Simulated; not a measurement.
Geometry relaxation, with input and output: CH5NSi

System: CH5NSi.
Method: wB97X-V/def2-SVP, RKS.

The geometry comes from this level: PBE0-D4/def2-TZVP. Figures and captions count atoms from 1; the log counts them from 0 in places.

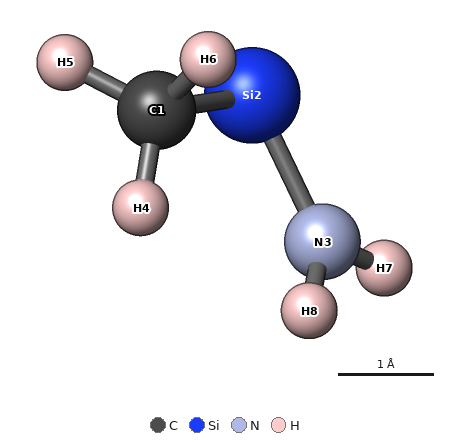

The structure as given in the input (ball-and-stick view, seen at a tilt; atoms are numbered from 1 in the order of the input). Bond lengths as drawn: C–H 1.09 to 1.10 Å, C–Si 1.90 Å, H–N 1.01 Å and N–Si 1.71 Å.

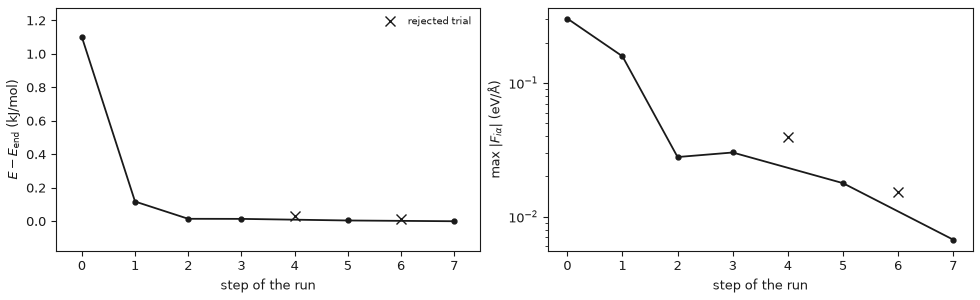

Progress of the relaxation, step by step (the first geometry is step 0 here and step 1 in the log).

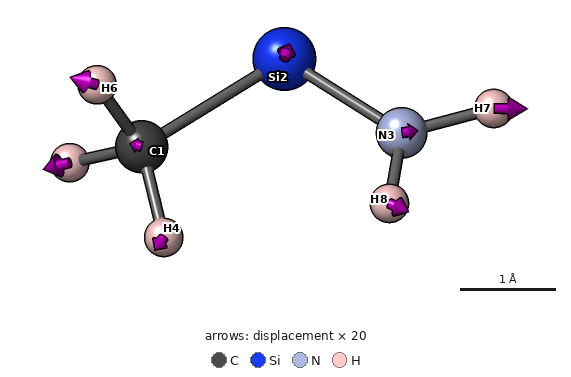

The starting structure with the displacements as pink arrows, magnified 20 times (ball-and-stick view, seen at a tilt). The two geometries are laid on each other by the best rigid fit. H7 moves most after the best rigid fit: 0.018 Å. By element the largest moves are H 0.018 Å, Si 0.011 Å, N 0.009 Å, C 0.007 Å. Among the contacts that change: C1–Si2 1.904 → 1.916 Å, Si2–N3 1.709 → 1.719 Å, C1–H4 1.094 → 1.105 Å, C1–H6 1.098 → 1.107 Å. After 7 geometry steps the energy has fallen by 1.10 kJ/mol. The largest force component goes from 0.3 to 0.0067 eV/Å. The line search rejected the trial steps at points 4, 6 (counted from 0) and went back. (Atoms are counted from 1 in the order of the input.)

The input and output of the run follow.

### The input
```yaml
crystal:
  periodic: [false, false, false]
  atoms:
    - {symbol: C, position_ang: [-0.660000, 0.824700, -0.552100]}
    - {symbol: Si, position_ang: [0.963800, 0.653800, 0.427700]}
    - {symbol: "N", position_ang: [0.932200, -1.034400, 0.690700]}
    - {symbol: H, position_ang: [-1.026400, -0.101800, -1.004300]}
    - {symbol: H, position_ang: [-0.562500, 1.583400, -1.334100]}
    - {symbol: H, position_ang: [-1.431400, 1.195000, 0.135900]}
    - {symbol: H, position_ang: [1.651200, -1.501900, 1.220100]}
    - {symbol: H, position_ang: [0.225200, -1.675700, 0.360300]}
basis:
  gaussian: {orbitals: def2-SVP}
hamiltonian: {xc: {name: wB97X-V}}
relax: {}
```

Launch command:
```bash
dft run input.yaml --threads 1 --pin off --max-ram 3480MiB --events-out events.jsonl --progress --plain --runs-dir runs
```

### What the program printed
```
The last accepted step is kept in runs//last_step.txt (removed where the run ends without a failure and the disk answers)
Functional definition: wB97X-V
  name "wB97X-V"
  parameter omega = 0.3/bohr
  parameter cx = 0.167
  parameter cx1 = 0.603
  parameter cx2 = 1.194
  parameter css0 = 0.556
  parameter css1 = -0.257
  parameter cos0 = 1.219
  parameter cos1 = -1.850
  parameter b = 6.0
  parameter c = 0.01
  exchange = spin_sum(e_x_unif_sr(omega)*poly(b97_u_x, 1 - cx, cx1, cx2)) + cx*exact_x_sr(omega) + exact_x_lr(omega)
  correlation = spin_sum(e_c_pw_same_spin*poly(b97_u_same, css0, css1))
      + integral(e_c_pw_opposite_spin*poly(b97_u_opposite, cos0, cos1)) + vv10(b, c)
767 factors; integrals over basis functions are off by at most 3.9e-4 eV
268 factors; integrals over basis functions are off by at most 4.7e-7 eV
mean field evaluation 1: about -10474.4370 eV, gradient 4.8e1 eV
mean field evaluation 2: about -10475.3656 eV, gradient 4.3e1 eV
mean field evaluation 4: about -10479.3843 eV, gradient 1.7e0 eV
mean field evaluation 8: about -10479.3948 eV, gradient 6.0e-2 eV
mean field -10479.39483985 eV, -385.1106571756 hartree, gradient 8.5e-5 eV, S^2 0.000000; 0 other end points of the search recorded, 0 dependent functions left out
the calculation of the forces begins
reference -10479.39483835 eV, -385.1106571202 hartree; 16, 16 occupied and 55, 55 virtual orbitals, 767 factors
relax step   1: F+E_penalty+E_count = -10479.39483985 eV  Δ(F+E_penalty+E_count) = +0.000e0 eV  max|allowed force component| = 3.038e-1 eV/Å  Δτ_max = 0.0000 Å  (25 SCF iters, accepted)
these checks for a lower state are left out or cut short: starts, cluster_reference, orbital_swaps, neighbouring_geometries, increment
767 factors; integrals over basis functions are off by at most 3.9e-4 eV
268 factors; integrals over basis functions are off by at most 4.8e-7 eV
mean field evaluation 16: about -10479.4017 eV, gradient 7.9e-1 eV
mean field -10479.40503355 eV, -385.1110317873 hartree, gradient 1.3e-5 eV, S^2 0.000000; 0 other end points of the search recorded, 0 dependent functions left out
the calculation of the forces begins
reference -10479.40503204 eV, -385.1110317317 hartree; 16, 16 occupied and 55, 55 virtual orbitals, 767 factors
relax step   2: F+E_penalty+E_count = -10479.40503355 eV  Δ(F+E_penalty+E_count) = -1.019e-2 eV  max|allowed force component| = 1.586e-1 eV/Å  Δτ_max = 0.0145 Å  (27 SCF iters, accepted)
these checks for a lower state are left out or cut short: starts, cluster_reference, orbital_swaps, neighbouring_geometries, increment
767 factors; integrals over basis functions are off by at most 3.9e-4 eV
268 factors; integrals over basis functions are off by at most 4.7e-7 eV
mean field -10479.40610371 eV, -385.1110711148 hartree, gradient 1.7e-5 eV, S^2 0.000000; 0 other end points of the search recorded, 0 dependent functions left out
the calculation of the forces begins
reference -10479.40610220 eV, -385.1110710593 hartree; 16, 16 occupied and 55, 55 virtual orbitals, 767 factors
relax step   3: F+E_penalty+E_count = -10479.40610371 eV  Δ(F+E_penalty+E_count) = -1.070e-3 eV  max|allowed force component| = 2.796e-2 eV/Å  Δτ_max = 0.0094 Å  (27 SCF iters, accepted)
these checks for a lower state are left out or cut short: starts, cluster_reference, orbital_swaps, neighbouring_geometries, increment
767 factors; integrals over basis functions are off by at most 3.9e-4 eV
268 factors; integrals over basis functions are off by at most 4.7e-7 eV
mean field -10479.40610948 eV, -385.1110713268 hartree, gradient 2.3e-5 eV, S^2 0.000000; 0 other end points of the search recorded, 0 dependent functions left out
the calculation of the forces begins
reference -10479.40610797 eV, -385.1110712712 hartree; 16, 16 occupied and 55, 55 virtual orbitals, 767 factors
relax step   4: F+E_penalty+E_count = -10479.40610948 eV  Δ(F+E_penalty+E_count) = -5.768e-6 eV  max|allowed force component| = 3.024e-2 eV/Å  Δτ_max = 0.0012 Å  (20 SCF iters, accepted)
these checks for a lower state are left out or cut short: starts, cluster_reference, orbital_swaps, neighbouring_geometries, increment
767 factors; integrals over basis functions are off by at most 3.9e-4 eV
268 factors; integrals over basis functions are off by at most 4.8e-7 eV
mean field evaluation 32: about -10479.4060 eV, gradient 2.2e-2 eV
mean field -10479.40595904 eV, -385.1110657983 hartree, gradient 1.1e-5 eV, S^2 0.000000; 0 other end points of the search recorded, 0 dependent functions left out
the calculation of the forces begins
reference -10479.40595753 eV, -385.1110657427 hartree; 16, 16 occupied and 55, 55 virtual orbitals, 767 factors
relax step   5: F+E_penalty+E_count = -10479.40595904 eV  Δ(F+E_penalty+E_count) = +1.504e-4 eV  max|allowed force component| = 3.931e-2 eV/Å  Δτ_max = 0.0182 Å  (27 SCF iters, rejected (line search))
these checks for a lower state are left out or cut short: starts, cluster_reference, orbital_swaps, neighbouring_geometries, increment
767 factors; integrals over basis functions are off by at most 3.9e-4 eV
268 factors; integrals over basis functions are off by at most 4.8e-7 eV
mean field -10479.40620789 eV, -385.1110749434 hartree, gradient 1.2e-5 eV, S^2 0.000000; 0 other end points of the search recorded, 0 dependent functions left out
the calculation of the forces begins
reference -10479.40620638 eV, -385.1110748878 hartree; 16, 16 occupied and 55, 55 virtual orbitals, 767 factors
relax step   6: F+E_penalty+E_count = -10479.40620789 eV  Δ(F+E_penalty+E_count) = -9.841e-5 eV  max|allowed force component| = 1.783e-2 eV/Å  Δτ_max = 0.0091 Å  (27 SCF iters, accepted)
these checks for a lower state are left out or cut short: starts, cluster_reference, orbital_swaps, neighbouring_geometries, increment
767 factors; integrals over basis functions are off by at most 3.9e-4 eV
268 factors; integrals over basis functions are off by at most 4.8e-7 eV
mean field -10479.40614357 eV, -385.1110725796 hartree, gradient 1.3e-5 eV, S^2 0.000000; 0 other end points of the search recorded, 0 dependent functions left out
the calculation of the forces begins
reference -10479.40614206 eV, -385.1110725240 hartree; 16, 16 occupied and 55, 55 virtual orbitals, 767 factors
relax step   7: F+E_penalty+E_count = -10479.40614357 eV  Δ(F+E_penalty+E_count) = +6.432e-5 eV  max|allowed force component| = 1.534e-2 eV/Å  Δτ_max = 0.0100 Å  (26 SCF iters, rejected (line search))
these checks for a lower state are left out or cut short: starts, cluster_reference, orbital_swaps, neighbouring_geometries, increment
767 factors; integrals over basis functions are off by at most 3.9e-4 eV
268 factors; integrals over basis functions are off by at most 4.8e-7 eV
mean field -10479.40625505 eV, -385.1110766765 hartree, gradient 1.6e-5 eV, S^2 0.000000; 0 other end points of the search recorded, 0 dependent functions left out
the calculation of the forces begins
reference -10479.40625354 eV, -385.1110766209 hartree; 16, 16 occupied and 55, 55 virtual orbitals, 767 factors
relax step   8: F+E_penalty+E_count = -10479.40625505 eV  Δ(F+E_penalty+E_count) = -4.716e-5 eV  max|allowed force component| = 6.737e-3 eV/Å  Δτ_max = 0.0050 Å  (24 SCF iters, accepted)
767 factors; integrals over basis functions are off by at most 3.9e-4 eV
268 factors; integrals over basis functions are off by at most 4.8e-7 eV
mean field evaluation 64: about -10479.4063 eV, gradient 7.2e-4 eV
mean field -10479.40625505 eV, -385.1110766765 hartree, gradient 1.6e-5 eV, S^2 0.000000; 1 other end points of the search recorded, 0 dependent functions left out
the calculation of the forces begins
reference -10479.40625354 eV, -385.1110766209 hartree; 16, 16 occupied and 55, 55 virtual orbitals, 767 factors
Total energy: -10479.40625354 eV, -385.1110766209 hartree
Atom 0 at    -0.662878     0.830899    -0.553772 Å, force     0.005211     0.001514    -0.001637 eV/Å
Atom 1 at     0.971208     0.659373     0.432693 Å, force     0.003541     0.003078     0.000812 eV/Å
Atom 2 at     0.938479    -1.039679     0.694979 Å, force    -0.004767     0.000832    -0.002040 eV/Å
Atom 3 at    -1.033373    -0.104182    -1.010164 Å, force    -0.002818     0.001070    -0.000660 eV/Å
Atom 4 at    -0.566614     1.594225    -1.345825 Å, force    -0.003037    -0.005226     0.006737 eV/Å
Atom 5 at    -1.444284     1.204992     0.136161 Å, force    -0.000466    -0.000571    -0.004302 eV/Å
Atom 6 at     1.662611    -1.514568     1.226990 Å, force    -0.000109    -0.001908    -0.000228 eV/Å
Atom 7 at     0.226952    -1.687960     0.363138 Å, force     0.002445     0.001210     0.001317 eV/Å
Dipole moment:    -0.165374    -0.419044    -0.021702 e Å
```

### Trajectory as extended XYZ (Å, eV, eV/Å), 8 frames, from step=1 to step=8
```
8
Properties=species:S:1:pos:R:3:forces:R:3 step=1 energy=-10479.39484
C    -0.6600    0.8247   -0.5521    0.1658  -0.0183   0.0981
Si    0.9638    0.6538    0.4277    0.1788   0.3038   0.0542
N     0.9322   -1.0344    0.6907   -0.0210   0.1223  -0.0337
H    -1.0264   -0.1018   -1.0043   -0.1275  -0.2922  -0.1513
H    -0.5625    1.5834   -1.3341    0.0132   0.2348  -0.2490
H    -1.4314    1.1950    0.1359   -0.2341   0.1083   0.1888
H     1.6512   -1.5019    1.2201    0.2727  -0.2055   0.2036
H     0.2252   -1.6757    0.3603   -0.2479  -0.2532  -0.1106
8
Properties=species:S:1:pos:R:3:forces:R:3 step=2 energy=-10479.40503
C    -0.6619    0.8292   -0.5544    0.0222  -0.0160   0.0211
Si    0.9672    0.6548    0.4297    0.0926   0.1586   0.0240
N     0.9364   -1.0386    0.6957   -0.0192  -0.0334  -0.0118
H    -1.0323   -0.1022   -1.0117   -0.0385  -0.0739  -0.0422
H    -0.5655    1.5936   -1.3413    0.0052   0.0581  -0.0645
H    -1.4397    1.2012    0.1366   -0.0653   0.0264   0.0467
H     1.6623   -1.5098    1.2250    0.0487  -0.0520   0.0439
H     0.2257   -1.6853    0.3646   -0.0458  -0.0678  -0.0172
8
Properties=species:S:1:pos:R:3:forces:R:3 step=3 energy=-10479.40610
C    -0.6615    0.8292   -0.5531   -0.0096   0.0138  -0.0145
Si    0.9742    0.6599    0.4303   -0.0089   0.0050  -0.0009
N     0.9398   -1.0388    0.6906    0.0029  -0.0156   0.0280
H    -1.0336   -0.1053   -1.0102    0.0077   0.0067   0.0048
H    -0.5679    1.5938   -1.3441   -0.0060  -0.0032   0.0006
H    -1.4423    1.2021    0.1385    0.0068  -0.0025  -0.0043
H     1.6575   -1.5127    1.2326   -0.0041  -0.0070  -0.0204
H     0.2258   -1.6852    0.3597    0.0111   0.0027   0.0067
8
Properties=species:S:1:pos:R:3:forces:R:3 step=4 energy=-10479.40611
C    -0.6616    0.8295   -0.5529   -0.0098   0.0128  -0.0196
Si    0.9743    0.6598    0.4299   -0.0086   0.0077   0.0005
N     0.9396   -1.0387    0.6909    0.0076  -0.0218   0.0302
H    -1.0338   -0.1046   -1.0107    0.0066   0.0022   0.0074
H    -0.5680    1.5936   -1.3443   -0.0055   0.0013   0.0026
H    -1.4425    1.2023    0.1387    0.0075  -0.0021  -0.0050
H     1.6574   -1.5128    1.2326    0.0001  -0.0031  -0.0187
H     0.2267   -1.6860    0.3600    0.0022   0.0031   0.0024
8
Properties=species:S:1:pos:R:3:forces:R:3 step=5 energy=-10479.40596 accepted=F
C    -0.6618    0.8310   -0.5548   -0.0180   0.0034   0.0045
Si    0.9724    0.6601    0.4330   -0.0074  -0.0233  -0.0104
N     0.9344   -1.0386    0.7021    0.0359  -0.0099  -0.0138
H    -1.0309   -0.1035   -1.0149    0.0088   0.0129   0.0109
H    -0.5677    1.5969   -1.3451    0.0035  -0.0107   0.0157
H    -1.4456    1.2016    0.1352    0.0090  -0.0053  -0.0119
H     1.6684   -1.5172    1.2188   -0.0393   0.0222   0.0015
H     0.2230   -1.6872    0.3699    0.0074   0.0107   0.0035
8
Properties=species:S:1:pos:R:3:forces:R:3 step=6 energy=-10479.40621
C    -0.6619    0.8307   -0.5537   -0.0020  -0.0133   0.0012
Si    0.9731    0.6607    0.4317    0.0105   0.0001   0.0077
N     0.9385   -1.0382    0.6966   -0.0171   0.0050  -0.0178
H    -1.0301   -0.1058   -1.0094   -0.0032   0.0093  -0.0002
H    -0.5694    1.5942   -1.3457    0.0054  -0.0008  -0.0020
H    -1.4442    1.2029    0.1361   -0.0004  -0.0034   0.0022
H     1.6609   -1.5181    1.2261    0.0091   0.0081   0.0068
H     0.2253   -1.6833    0.3624   -0.0024  -0.0050   0.0021
8
Properties=species:S:1:pos:R:3:forces:R:3 step=7 energy=-10479.40614 accepted=F
C    -0.6614    0.8308   -0.5544   -0.0012  -0.0055   0.0143
Si    0.9726    0.6605    0.4330    0.0101  -0.0038  -0.0130
N     0.9393   -1.0390    0.6935   -0.0120   0.0153   0.0062
H    -1.0278   -0.1048   -1.0130   -0.0028   0.0005  -0.0029
H    -0.5692    1.5963   -1.3444    0.0052   0.0007   0.0007
H    -1.4450    1.1996    0.1358   -0.0050   0.0011   0.0000
H     1.6633   -1.5171    1.2226    0.0048   0.0014   0.0090
H     0.2203   -1.6833    0.3711    0.0009  -0.0098  -0.0143
8
Properties=species:S:1:pos:R:3:forces:R:3 step=8 energy=-10479.40625
C    -0.6629    0.8309   -0.5538    0.0052   0.0015  -0.0016
Si    0.9712    0.6594    0.4327    0.0035   0.0031   0.0008
N     0.9385   -1.0397    0.6950   -0.0048   0.0008  -0.0020
H    -1.0334   -0.1042   -1.0102   -0.0028   0.0011  -0.0007
H    -0.5666    1.5942   -1.3458   -0.0030  -0.0052   0.0067
H    -1.4443    1.2050    0.1362   -0.0005  -0.0006  -0.0043
H     1.6626   -1.5146    1.2270   -0.0001  -0.0019  -0.0002
H     0.2270   -1.6880    0.3631    0.0024   0.0012   0.0013
```

### Key numbers

| quantity | value |
| --- | --- |
| outcome | converged |
| total energy | −385.111077 hartree |
| basis functions | 71 |
| largest force | 0.009 eV/Å |
| SCF solution under orbital rotations | stable |
| dipole moment | 2.17 D |
| hardware | 1 thread of Arm Neoverse V1, 24 GiB of memory available, shared host |
| wall time | 58 s |
| peak memory | 0.18 GiB |
